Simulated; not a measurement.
# Na3TlC: a trial structure relaxed, part 3 of 4

The task: take a trial cell of Na3TlC to zero force and stress.

DFT PBE, scalar-relativistic, plane waves, PAW.

## (4) Final relaxation

The end of the coarse run is made exact in the group found at a tolerance of 0.06 Å and reduced to its primitive cell.

File input.yaml:

```yaml
crystal:
  lattice:
    - [6.0539428526, 0.0, 0.0]
    - [-3.0269714263, 5.2428683034, 0.0]
    - [0.0, 0.0, 4.4046601743]
  atoms:
    - { symbol: Na, position: [0.5, 0.0, 0.0] }
    - { symbol: Na, position: [0.0, 0.5, 0.0] }
    - { symbol: Na, position: [0.5, 0.5, 0.0] }
    - { symbol: Tl, position: [0.0, 0.0, 0.5] }
    - { symbol: C, position: [0.0, 0.0, 0.0] }
basis:
  ecutwfc: 420
kpoints:
  mp_grid: { grid: [6, 6, 8] }
hamiltonian:
  xc: pbe
scf:
  occupations: { method: gaussian, width: 0.1 }
output:
  forces: true
  stress: true
  eigenvalues: true
  write_density: true
  write_potential: true
  elf: true
  volumetric_format: npy
relax:
  adjacent_minimum: "off"
  f_tol: 0.01
  max_steps: 80
  cell: { stress_tol: 0.05 }
```

Run with:

```bash
$ dft run input.yaml --threads 1 --pin off --max-ram 2560MiB --backend cpu --events-out ev --progress --plain --runs-dir out
```

The log of the run:

```text
Warning: RAYON_NUM_THREADS=1 ignored (pool sized by the plan → 1); use --threads N
[... 10 set-up lines as earlier in the session ...]
Crystal: 5 atoms, lattice volume = 139.804 Å³
Basis set: ecut = 420 eV, 2757 PW (Γ), exchange–correlation on 90×90×60 points (8 copies of the dense FFT grid, shifted against one another)
Bands: 27, of which v1, the nominal top of the filled ones, is band 22 counted from 1 (21 counted from 0)
[... 1 set-up line as earlier in the session ...]
Space group: P6/mmm (ITA 191), of the structure as read, at distance tolerance 5.2e-5 Å
k-points: 35 of 288
[... 10 set-up lines as earlier in the session ...]
SCF iter   1: F=—  HF=-16150.065128 eV  |F-HF|=—  |Δ(HF+E_count)|=         —  Δρ=2.09e-3  dr2=1.09e-2  ethr=1.77e-3  ⟨swp⟩=6.1  Hψ=4020  notcnv=0
preconditioner: auto → Kerker (q_TF=auto, 2.250 Å⁻¹)  [metal: Δε(μ)=0.030 eV  Ē_g=9.946 eV  σ=0.100 eV  W_gap=0.17  n_scr=26 (ndim 8)  ℏωp=14.0 eV  f_vac=0.000  D(μ)=2.36/eV (n_scr^D=8)]
SCF iter   2: F=—  HF=-16150.064354 eV  |F-HF|=—  |Δ(HF+E_count)|=   7.74e-4  Δρ=1.33e-3  dr2=5.07e-3  ethr=2.48e-5  ⟨swp⟩=1.7  Hψ=1620  notcnv=0
SCF iter   3: F=—  HF=-16150.064916 eV  |F-HF|=—  |Δ(HF+E_count)|=   5.61e-4  Δρ=5.71e-4  dr2=7.23e-4  ethr=1.15e-5  ⟨swp⟩=2.5  Hψ=1332  notcnv=0
SCF iter   4: F=—  HF=-16150.064807 eV  |F-HF|=—  |Δ(HF+E_count)|=   1.09e-4  Δρ=2.03e-4  dr2=1.48e-4  ethr=1.64e-6  ⟨swp⟩=2.0  Hψ=1585  notcnv=0
SCF iter   5: F=—  HF=-16150.064800 eV  |F-HF|=—  |Δ(HF+E_count)|=   7.02e-6  Δρ=8.48e-5  dr2=2.01e-5  ethr=3.37e-7  ⟨swp⟩=2.0  Hψ=1026  notcnv=0
SCF iter   6: F=—  HF=-16150.064844 eV  |F-HF|=—  |Δ(HF+E_count)|=   4.45e-5  Δρ=2.40e-5  dr2=1.60e-6  ethr=4.56e-8  ⟨swp⟩=2.1  Hψ=1118  notcnv=0
SCF iter   7: F=—  HF=-16150.064845 eV  |F-HF|=—  |Δ(HF+E_count)|=   5.01e-7  Δρ=7.95e-6  dr2=2.14e-7  ethr=3.63e-9  ⟨swp⟩=2.1  Hψ=1092  notcnv=0
SCF iter   8: F=-16150.064845 eV  HF=-16150.064845 eV  |F-HF|=7.02e-9  |Δ(HF+E_count)|=   1.86e-8  Δρ=2.33e-6  dr2=2.36e-8  ethr=2.27e-10  ⟨swp⟩=8.5  Hψ=5190  notcnv=0
SCF 1 converged in 8 iterations: F = -16150.064845 eV  dr2 = 2.36e-8
relax step   1: F+E_penalty+E_count = -16150.06484481 eV  Δ(F+E_penalty+E_count) = +0.000e0 eV  max|allowed force component| = 8.877e-29 eV/Å  Δτ_max = 0.0000 Å  P = +0.213 GPa  Ω = 139.804 Å³  (8 SCF iters, dr2 threshold 1.00e-7 eV, accepted)
Crystal: 5 atoms, lattice volume = 140.019 Å³
Basis set: ecut = 420 eV, 2733 PW (Γ), exchange–correlation on 90×90×60 points (8 copies of the dense FFT grid, shifted against one another)
[... 2 set-up lines as earlier in the session ...]
iter 1 solved again at ethr=8.25e-6 eV; its pass at ethr=3.10e-3 eV (dr2=3.63e-3 eV) is discarded
SCF iter   1: F=—  HF=-16150.078535 eV  |F-HF|=—  |Δ(HF+E_count)|=         —  Δρ=1.02e-3  dr2=3.58e-3  ethr=8.25e-6  ⟨swp⟩=1.9  Hψ=4883  notcnv=0
preconditioner: auto → Kerker (q_TF=auto, 2.250 Å⁻¹)  [metal: Δε(μ)=0.049 eV  Ē_g=9.905 eV  σ=0.100 eV  W_gap=0.27  n_scr=26 (ndim 8)  ℏωp=14.0 eV  f_vac=0.000  D(μ)=2.69/eV (n_scr^D=20)]
SCF iter   2: F=—  HF=-16150.077820 eV  |F-HF|=—  |Δ(HF+E_count)|=   7.16e-4  Δρ=6.03e-4  dr2=1.45e-3  ethr=8.13e-6  ⟨swp⟩=1.4  Hψ=978  notcnv=0
SCF iter   3: F=—  HF=-16150.077408 eV  |F-HF|=—  |Δ(HF+E_count)|=   4.11e-4  Δρ=1.52e-4  dr2=1.57e-4  ethr=3.31e-6  ⟨swp⟩=2.0  Hψ=1117  notcnv=0
SCF iter   4: F=—  HF=-16150.077426 eV  |F-HF|=—  |Δ(HF+E_count)|=   1.79e-5  Δρ=6.46e-5  dr2=1.10e-5  ethr=3.57e-7  ⟨swp⟩=2.0  Hψ=1088  notcnv=0
SCF iter   5: F=—  HF=-16150.077427 eV  |F-HF|=—  |Δ(HF+E_count)|=   2.87e-7  Δρ=3.04e-5  dr2=1.77e-6  ethr=2.50e-8  ⟨swp⟩=2.7  Hψ=1748  notcnv=0
SCF iter   6: F=-16150.077426 eV  HF=-16150.077426 eV  |F-HF|=1.35e-7  |Δ(HF+E_count)|=   2.66e-8  Δρ=1.21e-5  dr2=4.61e-7  ethr=1.14e-9  ⟨swp⟩=9.4  Hψ=6843  notcnv=0
SCF 2 converged in 6 iterations: F = -16150.077426 eV  dr2 = 4.61e-7
  Residual-converged pass: ⟨swp⟩=1.0  Hψ=1085  notcnv=0  max |occ|·‖R‖ = 6.7e-9 eV (tolerance 1.0e-8 eV)  dr2=4.61e-7  dr2_onsite=4.20e-8  max |Δocc| = 1.7e-10
relax step   2: F+E_penalty+E_count = -16150.07742636 eV  Δ(F+E_penalty+E_count) = -1.258e-2 eV  max|allowed force component| = 6.311e-30 eV/Å  Δτ_max = 0.0000 Å  P = +0.162 GPa  Ω = 140.019 Å³  energy of the carried Pulay correction = -9.637e-5 eV  (6 SCF iters, dr2 threshold 5.00e-7 eV, accepted)
Crystal: 5 atoms, lattice volume = 139.874 Å³
Basis set: ecut = 420 eV, 2739 PW (Γ), exchange–correlation on 90×90×60 points (8 copies of the dense FFT grid, shifted against one another)
iter 1 solved again at ethr=5.94e-5 eV; its pass at ethr=3.10e-3 eV (dr2=2.61e-2 eV) is discarded
SCF iter   1: F=—  HF=-16150.101592 eV  |F-HF|=—  |Δ(HF+E_count)|=         —  Δρ=3.59e-3  dr2=2.52e-2  ethr=5.94e-5  ⟨swp⟩=1.4  Hψ=4930  notcnv=0
preconditioner: auto → Kerker (q_TF=auto, 2.250 Å⁻¹)  [metal: Δε(μ)=0.015 eV  Ē_g=9.805 eV  σ=0.100 eV  W_gap=0.08  n_scr=26 (ndim 8)  ℏωp=14.0 eV  f_vac=0.000  D(μ)=2.35/eV (n_scr^D=8)]
SCF iter   2: F=—  HF=-16150.096393 eV  |F-HF|=—  |Δ(HF+E_count)|=   5.20e-3  Δρ=1.84e-3  dr2=1.13e-2  ethr=5.73e-5  ⟨swp⟩=2.0  Hψ=1095  notcnv=0
SCF iter   3: F=—  HF=-16150.094499 eV  |F-HF|=—  |Δ(HF+E_count)|=   1.89e-3  Δρ=9.71e-4  dr2=4.38e-3  ethr=2.57e-5  ⟨swp⟩=1.2  Hψ=955  notcnv=0
SCF iter   4: F=—  HF=-16150.093390 eV  |F-HF|=—  |Δ(HF+E_count)|=   1.11e-3  Δρ=2.76e-4  dr2=2.94e-4  ethr=9.96e-6  ⟨swp⟩=2.0  Hψ=1042  notcnv=0
SCF iter   5: F=—  HF=-16150.093493 eV  |F-HF|=—  |Δ(HF+E_count)|=   1.03e-4  Δρ=1.07e-4  dr2=3.60e-5  ethr=6.68e-7  ⟨swp⟩=2.0  Hψ=1151  notcnv=0
SCF iter   6: F=—  HF=-16150.093498 eV  |F-HF|=—  |Δ(HF+E_count)|=   5.09e-6  Δρ=4.20e-5  dr2=5.89e-6  ethr=8.19e-8  ⟨swp⟩=2.1  Hψ=1516  notcnv=0
SCF iter   7: F=—  HF=-16150.093499 eV  |F-HF|=—  |Δ(HF+E_count)|=   9.23e-7  Δρ=2.31e-5  dr2=8.28e-7  ethr=1.34e-8  ⟨swp⟩=2.0  Hψ=1576  notcnv=0
SCF iter   8: F=-16150.093499 eV  HF=-16150.093499 eV  |F-HF|=9.50e-9  |Δ(HF+E_count)|=   3.60e-7  Δρ=6.47e-6  dr2=8.12e-8  ethr=1.14e-9  ⟨swp⟩=8.9  Hψ=6640  notcnv=0
SCF 3 converged in 8 iterations: F = -16150.093499 eV  dr2 = 8.12e-8
  Residual-converged pass: ⟨swp⟩=1.0  Hψ=1085  notcnv=0  max |occ|·‖R‖ = 7.0e-9 eV (tolerance 1.0e-8 eV)  dr2=8.12e-8  dr2_onsite=7.54e-9  max |Δocc| = 1.4e-10
relax step   3: F+E_penalty+E_count = -16150.09349875 eV  Δ(F+E_penalty+E_count) = -1.607e-2 eV  max|allowed force component| = 6.160e-29 eV/Å  Δτ_max = 0.0000 Å  P = -0.400 GPa  Ω = 139.874 Å³  energy of the carried Pulay correction = -2.121e-4 eV  (8 SCF iters, dr2 threshold 5.00e-7 eV, accepted)
Crystal: 5 atoms, lattice volume = 138.477 Å³
Basis set: ecut = 420 eV, 2715 PW (Γ), exchange–correlation on 90×90×60 points (8 copies of the dense FFT grid, shifted against one another)
iter 1 solved again at ethr=1.37e-5 eV; its pass at ethr=3.10e-3 eV (dr2=6.02e-3 eV) is discarded
SCF iter   1: F=—  HF=-16150.103025 eV  |F-HF|=—  |Δ(HF+E_count)|=         —  Δρ=1.75e-3  dr2=5.85e-3  ethr=1.37e-5  ⟨swp⟩=1.5  Hψ=4869  notcnv=0
preconditioner: auto → Kerker (q_TF=auto, 2.254 Å⁻¹)  [metal: Δε(μ)=0.012 eV  Ē_g=9.725 eV  σ=0.100 eV  W_gap=0.07  n_scr=26 (ndim 8)  ℏωp=14.1 eV  f_vac=0.000  D(μ)=2.37/eV (n_scr^D=8)]
SCF iter   2: F=—  HF=-16150.101975 eV  |F-HF|=—  |Δ(HF+E_count)|=   1.05e-3  Δρ=8.95e-4  dr2=1.41e-3  ethr=1.33e-5  ⟨swp⟩=1.8  Hψ=1002  notcnv=0
SCF iter   3: F=—  HF=-16150.101631 eV  |F-HF|=—  |Δ(HF+E_count)|=   3.44e-4  Δρ=1.75e-4  dr2=1.24e-4  ethr=3.21e-6  ⟨swp⟩=2.0  Hψ=1137  notcnv=0
SCF iter   4: F=—  HF=-16150.101721 eV  |F-HF|=—  |Δ(HF+E_count)|=   8.98e-5  Δρ=5.91e-5  dr2=1.32e-5  ethr=2.81e-7  ⟨swp⟩=1.9  Hψ=1032  notcnv=0
SCF iter   5: F=—  HF=-16150.101720 eV  |F-HF|=—  |Δ(HF+E_count)|=   1.43e-6  Δρ=2.65e-5  dr2=1.70e-6  ethr=3.01e-8  ⟨swp⟩=2.7  Hψ=1624  notcnv=0
SCF iter   6: F=-16150.101719 eV  HF=-16150.101720 eV  |F-HF|=8.30e-8  |Δ(HF+E_count)|=   2.33e-8  Δρ=1.08e-5  dr2=2.90e-7  ethr=1.14e-9  ⟨swp⟩=9.2  Hψ=6621  notcnv=0
SCF 4 converged in 6 iterations: F = -16150.101719 eV  dr2 = 2.90e-7
  Residual-converged pass: ⟨swp⟩=1.0  Hψ=1085  notcnv=0  max |occ|·‖R‖ = 6.9e-9 eV (tolerance 1.0e-8 eV)  dr2=2.90e-7  dr2_onsite=4.05e-8  max |Δocc| = 1.8e-10
relax step   4: F+E_penalty+E_count = -16150.10171950 eV  Δ(F+E_penalty+E_count) = -8.221e-3 eV  max|allowed force component| = 8.741e-29 eV/Å  Δτ_max = 0.0000 Å  P = +0.038 GPa  Ω = 138.477 Å³  energy of the carried Pulay correction = +2.754e-4 eV  (6 SCF iters, dr2 threshold 5.00e-7 eV, accepted)
Crystal: 5 atoms, lattice volume = 138.402 Å³
Basis set: ecut = 420 eV, 2727 PW (Γ), exchange–correlation on 90×90×60 points (8 copies of the dense FFT grid, shifted against one another)
iter 1 solved again at ethr=3.39e-7 eV; its pass at ethr=3.10e-3 eV (dr2=1.49e-4 eV) is discarded
SCF iter   1: F=—  HF=-16150.101936 eV  |F-HF|=—  |Δ(HF+E_count)|=         —  Δρ=2.31e-4  dr2=8.51e-5  ethr=3.39e-7  ⟨swp⟩=2.2  Hψ=4478  notcnv=0
preconditioner: auto → Kerker (q_TF=auto, 2.254 Å⁻¹)  [metal: Δε(μ)=0.005 eV  Ē_g=9.757 eV  σ=0.100 eV  W_gap=0.03  n_scr=26 (ndim 8)  ℏωp=14.1 eV  f_vac=0.000  D(μ)=2.37/eV (n_scr^D=8)]
SCF iter   2: F=—  HF=-16150.102037 eV  |F-HF|=—  |Δ(HF+E_count)|=   1.00e-4  Δρ=1.31e-4  dr2=3.26e-5  ethr=1.93e-7  ⟨swp⟩=1.3  Hψ=975  notcnv=0
SCF iter   3: F=—  HF=-16150.102027 eV  |F-HF|=—  |Δ(HF+E_count)|=   9.62e-6  Δρ=3.07e-5  dr2=4.76e-6  ethr=7.41e-8  ⟨swp⟩=2.0  Hψ=1101  notcnv=0
SCF iter   4: F=—  HF=-16150.102026 eV  |F-HF|=—  |Δ(HF+E_count)|=   1.11e-6  Δρ=1.43e-5  dr2=4.85e-7  ethr=1.08e-8  ⟨swp⟩=2.0  Hψ=1087  notcnv=0
iter 5 did not close the SCF: its close was put off for the readings that it lacked (scf_convergence_deferred on its scf_iter line)
SCF iter   5: F=-16150.102026 eV  HF=-16150.102026 eV  |F-HF|=2.74e-8  |Δ(HF+E_count)|=   5.08e-8  Δρ=7.36e-6  dr2=6.57e-8  ethr=1.10e-9  ⟨swp⟩=2.0  Hψ=1662  notcnv=0
SCF iter   6: F=-16150.102026 eV  HF=-16150.102026 eV  |F-HF|=3.30e-9  |Δ(HF+E_count)|=   1.14e-8  Δρ=2.22e-6  dr2=1.52e-8  ethr=1.49e-10  ⟨swp⟩=6.0  Hψ=5282  notcnv=0
SCF 5 converged in 6 iterations: F = -16150.102026 eV  dr2 = 1.52e-8
relax step   5: F+E_penalty+E_count = -16150.10202594 eV  Δ(F+E_penalty+E_count) = -3.064e-4 eV  max|allowed force component| = 6.045e-29 eV/Å  Δτ_max = 0.0000 Å  P = -0.003 GPa  Ω = 138.402 Å³  energy of the carried Pulay correction = +2.872e-4 eV  (6 SCF iters, dr2 threshold 7.87e-8 eV, accepted)
Basis set: ecut = 420 eV, 2727 PW (Γ), exchange–correlation on 80×80×64 points (8 copies of the dense FFT grid, shifted against one another)
[... 1 set-up line as earlier in the session ...]
iter 1 solved again at ethr=6.04e-8 eV; its pass at ethr=3.10e-3 eV (dr2=2.66e-5 eV) is discarded
SCF iter   1: F=—  HF=-16150.100251 eV  |F-HF|=—  |Δ(HF+E_count)|=         —  Δρ=2.62e-4  dr2=3.96e-6  ethr=6.04e-8  ⟨swp⟩=3.1  Hψ=6689  notcnv=0
preconditioner: auto → Kerker (q_TF=auto, 2.254 Å⁻¹)  [metal: Δε(μ)=0.003 eV  Ē_g=9.752 eV  σ=0.100 eV  W_gap=0.02  n_scr=26 (ndim 8)  ℏωp=14.1 eV  f_vac=0.000  D(μ)=2.37/eV (n_scr^D=8)]
SCF iter   2: F=—  HF=-16150.101697 eV  |F-HF|=—  |Δ(HF+E_count)|=   1.45e-3  Δρ=1.33e-4  dr2=7.59e-7  ethr=9.01e-9  ⟨swp⟩=2.0  Hψ=1519  notcnv=0
SCF iter   3: F=—  HF=-16150.102120 eV  |F-HF|=—  |Δ(HF+E_count)|=   4.23e-4  Δρ=1.78e-5  dr2=2.54e-8  ethr=1.72e-9  ⟨swp⟩=2.0  Hψ=1729  notcnv=0
SCF iter   4: F=—  HF=-16150.102127 eV  |F-HF|=—  |Δ(HF+E_count)|=   7.11e-6  Δρ=1.73e-6  dr2=7.18e-9  ethr=5.78e-11  ⟨swp⟩=2.0  Hψ=1577  notcnv=0
SCF iter   5: F=—  HF=-16150.102127 eV  |F-HF|=—  |Δ(HF+E_count)|=   2.23e-8  Δρ=7.84e-7  dr2=3.05e-9  ethr=1.63e-11  ⟨swp⟩=2.0  Hψ=1073  notcnv=0
SCF iter   6: F=—  HF=-16150.102127 eV  |F-HF|=—  |Δ(HF+E_count)|=  2.04e-10  Δρ=3.20e-7  dr2=4.93e-10  ethr=6.93e-12  ⟨swp⟩=1.1  Hψ=947  notcnv=0
SCF iter   7: F=-16150.102127 eV  HF=-16150.102127 eV  |F-HF|=1.82e-12  |Δ(HF+E_count)|=  3.46e-11  Δρ=9.44e-8  dr2=1.58e-11  ethr=1.00e-12  ⟨swp⟩=4.1  Hψ=5036  notcnv=0
SCF 6 converged in 7 iterations: F = -16150.102127 eV  dr2 = 1.58e-11
relax step   6: F+E_penalty+E_count = -16150.10212705 eV  Δ(F+E_penalty+E_count) = -1.011e-4 eV  max|allowed force component| = 5.409e-29 eV/Å  Δτ_max = 0.0000 Å  P = -0.008 GPa  Ω = 138.402 Å³  stress off target by 1.53e-2 GPa  SCF on the basis re-selected at this cell (its energy is not comparable with the rows above)  (7 SCF iters)
basis re-selected at this cell: Δ(F+E_penalty+E_count) = -1.011e-4 eV, ΔP = -0.005 GPa vs the last step (what re-selecting the basis moved, of the pressure what is left beyond the Pulay correction that the steps carried, after the strain that the cell walked since its last selection, with what the two solves' SCF thresholds leave and, on support functions, any second-order correction that the steps lacked; it is no measure of the basis error at this ecutwfc). The dense FFT grid was sized anew with the basis: this SCF ran on 40×40×32 points, the steps before it on 45×45×30, so part of this shift can come from that change (see relax.cell in the input reference). This SCF's stress stands 1.53e-2 GPa from its target on what of the cell is left free (relax.cell.stress_tol is 5.00e-2 GPa) and its largest allowed force component is 5.41e-29 eV/Å (relax.f_tol is 1.00e-2 eV/Å): within both
SCF converged after 7 iterations
Free energy (F): -16150.102127 eV
Harris-Foulkes:  -16150.102127 eV  (|F-HF|=1.82e-12)
Internal energy: -16150.090268 eV  (E = F + TS)
E sigma→0 (E₀):  -16150.096198 eV
Entropy (-TS):   -0.011859 eV (-2.372 meV/atom)
Fermi energy:    4.262268 eV
--- Per-component energies (eV) ---
  E_band       = -746.667701
  E_kinetic    = 775.376048
  E_local      = -5554.522302  (includes V_loc(G=0)·N_el)
  E_nonlocal   = 690.285591
  E_hartree    = 2044.284152
  E_xc         = -391.573710
  E_vxc        = -346.617369  (∫ρ·V_xc dr)
  E_paw        = -11053.083522  (= ΣΔE_a)
  E_vpaw       = -399.757954  (= ΣTr[D̂ρ^β])
  E_aug_tail   = -0.000067  (compensation charges beyond the density's cutoff)
  E_ewald      = -2660.856458
  E_smearing   = -0.011859  (= −TS)
  E_closure    = 0.000000  (closes the sum)
  Σ components = -16150.102127   (vs F -16150.102127, Δ=0.00e0)
--- Forces (eV/Å), atoms counted from 1 ---
  atom   1  Na    -0.00000000     0.00000000     0.00000000
  atom   2  Na     0.00000000     0.00000000    -0.00000000
  atom   3  Na    -0.00000000    -0.00000000     0.00000000
  atom   4  Tl    -0.00000000    -0.00000000     0.00000000
  atom   5  C      0.00000000     0.00000000    -0.00000000
  max |Σ_I F_I| component: 1.40e-28 eV/Å
--- Stress (GPa, compression-positive) ---
       -0.015278       0.000000       0.000000
       -0.000000      -0.015278      -0.000000
        0.000000      -0.000000       0.005900
  P = ⅓ Tr σ = -0.0082 GPa (-0.082 kbar)
--- Band table (eV; the first three rows and the last of 35) ---
  k-point 0: bands = ["-49.2170", "-49.1965", "-49.1965", "-21.3585", "-21.1865", "-21.1865", "-21.1246", "-21.0946", "-21.0946", "-21.0515", "-21.0515", "-20.9952", "-8.3351", "-7.2801", "-7.2801", "-7.2107", "-7.2107", "-5.1211", "1.1617", "1.4558", "2.2399", "2.2399", "3.3262", "5.9133", "7.0086", "7.0086", "7.6096"]
  k-point 1: bands = ["-49.2169", "-49.1965", "-49.1965", "-21.3585", "-21.1865", "-21.1865", "-21.1249", "-21.0949", "-21.0949", "-21.0515", "-21.0515", "-20.9952", "-8.2525", "-7.2796", "-7.2796", "-7.2190", "-7.2190", "-5.1361", "-0.2382", "2.3575", "2.3575", "2.5098", "3.9878", "6.0070", "7.1173", "7.1173", "7.3269"]
  k-point 2: bands = ["-49.2169", "-49.1965", "-49.1965", "-21.3584", "-21.1865", "-21.1865", "-21.1257", "-21.0954", "-21.0954", "-21.0514", "-21.0514", "-20.9951", "-8.0291", "-7.2786", "-7.2786", "-7.2390", "-7.2390", "-5.1887", "-1.5439", "2.6854", "2.6854", "3.0089", "5.6265", "6.2834", "6.6403", "6.6403", "6.6807"]
  k-point 34: bands = ["-49.2067", "-49.2067", "-49.1965", "-21.2622", "-21.2622", "-21.1579", "-21.1115", "-21.1115", "-21.0962", "-21.0812", "-21.0341", "-21.0341", "-7.6210", "-7.2755", "-7.2755", "-7.2704", "-7.2704", "-5.2856", "-2.5984", "2.7276", "2.7276", "3.7646", "3.7646", "5.9444", "5.9444", "7.7336", "7.8129"]
--- Relaxed structure (5 steps of the walk, 5 accepted, 1 SCFs on fresh bases) ---
  F+E_penalty+E_count = -16150.10212705 eV   max|allowed force component| = 5.409e-29 eV/Å   (the final SCF, on the basis selected at the relaxed cell)
  cell:  # Å, volume = 138.4023 Å³
    - [5.904846129891456, 7.488318768220993e-34, 0.0]
    - [-2.952423064945728, 5.113746753924228, -1.9455222854745526e-33]
    - [0.0, -1.6617215552667503e-33, 4.583482374638863]
  atoms:
    - { symbol: Na, position: [0.49999999999999994, -5.11984033290745e-35, 0.0] }
    - { symbol: Na, position: [-2.7755575615628914e-17, 0.4999999999999999, 0.0] }
    - { symbol: Na, position: [0.4999999999999999, 0.4999999999999999, 0.0] }
    - { symbol: Tl, position: [-1.025423707789345e-34, 7.698892937077571e-35, 0.49999999999999994] }
    - { symbol: C, position: [-4.0653372820902186e-35, 3.3749620131721747e-35, -2.0590230357872116e-84] }
```

It took 37 s on 1 thread of AMD EPYC 7R13 (Zen 3), shared host; peak memory 0.51 GiB.

Step by step:

```
step  E - E(step 1) (eV/cell)  largest force component (eV/Å)  pressure (GPa)  volume (Å³)
   1                   0.0000                          0.0000            0.21       139.80
   2                  -0.0126                          0.0000            0.16       140.02
   3                  -0.0287                          0.0000           -0.40       139.87
   4                  -0.0369                          0.0000            0.04       138.48
   5                  -0.0372                          0.0000            0.00       138.40
   6                  -0.0373                          0.0000           -0.01       138.40
```

Step 1 is the start. Step 6 repeats the geometry before it on a plane-wave basis chosen anew for that cell, so its energy need not be comparable with the rows above.

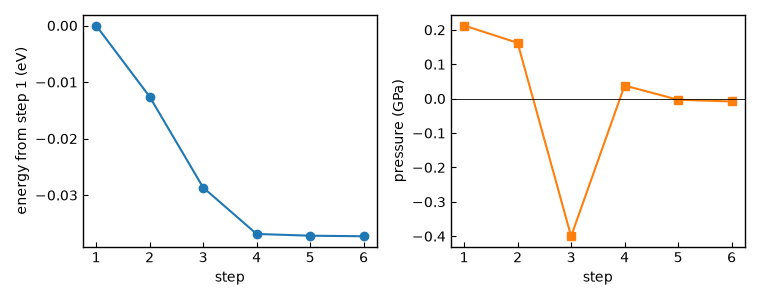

Energy and pressure along the relaxation.

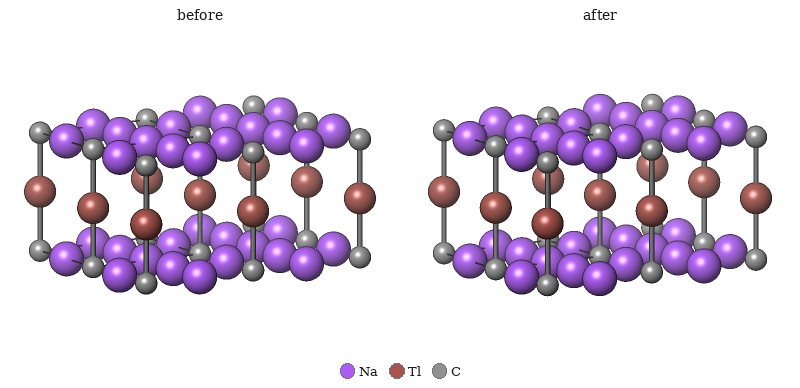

The structure before (left) and after (right) the relaxation, drawn at the same scale.

|  | before | after | change |
| --- | --- | --- | --- |
| a (Å) | 6.054 | 5.905 | -2.5 % |
| b (Å) | 6.054 | 5.905 | -2.5 % |
| c (Å) | 4.405 | 4.583 | +4.1 % |
| volume (Å³/atom) | 27.96 | 27.68 | -1.0 % |
| shortest distance (Å) | 2.202 | 2.292 | +4.1 % |
| space group (0.01 Å) | P6/mmm | P6/mmm | same |

Forces and stress were held to the start's 24 operations: a distortion of lower symmetry was not tested.

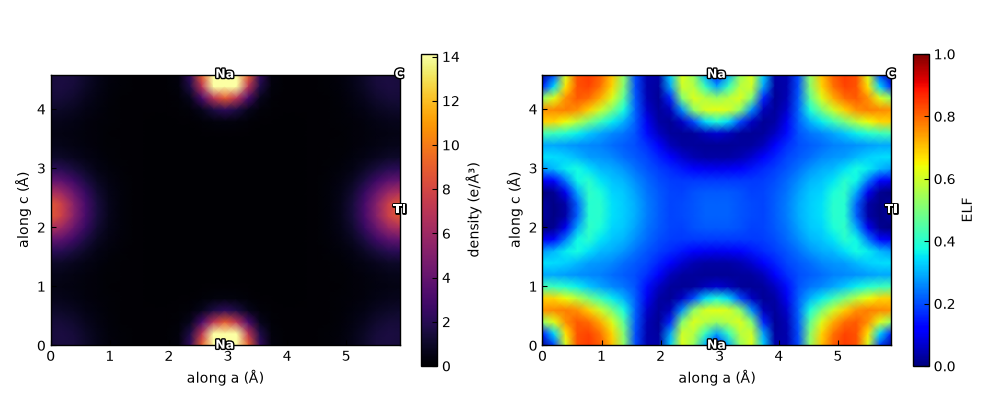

Density (left) and ELF (right) in a lattice plane of the grid's cell (edges 5.90 and 4.58 Å, at 0.000 of the third edge), which holds Na and Tl and C. Only atoms in the plane are labelled; the density scale stops at 14.12 e/Å³. Both are smooth fields of the valence electrons: close to the nuclei they are not physical.

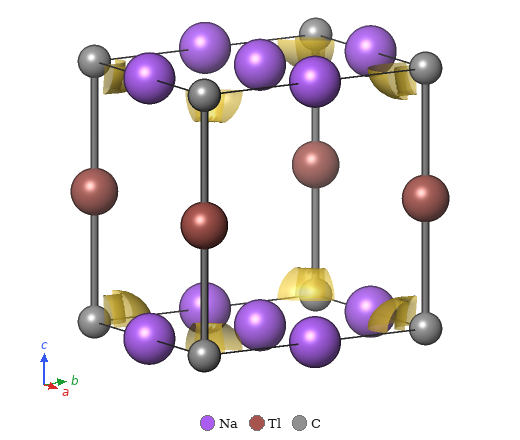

Surface of ELF = 0.79, drawn in one cell.

The highest ELF values outside the cores: 0.85 in the shell around C, 0.8 Å from C.

(Part 3 of 4 ends here.)
